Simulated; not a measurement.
```xyz
9
charge 0, multiplicity 1
C     0.3355    0.9967   -0.4013
B     0.2920   -2.4806   -0.1182
C    -0.0487   -1.2575    0.6175
O    -0.5104   -0.1737   -0.2858
H     1.2923    0.6177   -0.7467
H     0.4358    1.4684    0.5762
H    -0.1215    1.6649   -1.1318
H    -1.4363    0.0537   -0.1311
H    -0.0116   -0.9095    1.6440
```

Describe the molecule in this file.

The molecule is C₂H₅BO. This geometry has C1 symmetry. Coordination, clear cases only: 1 C tetrahedral; 1 C trigonal planar.

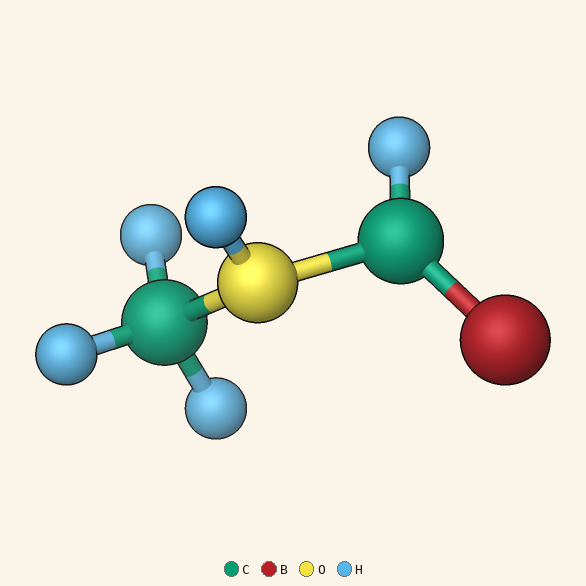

Figure made from data computed with an electronic-structure code.

Cost: the r2SCAN-D4/def2-TZVPP run behind this (9 atoms in its input) needed 3.2 s on 2 threads of Arm Neoverse V2. The host was shared with other jobs. The program was a development build.
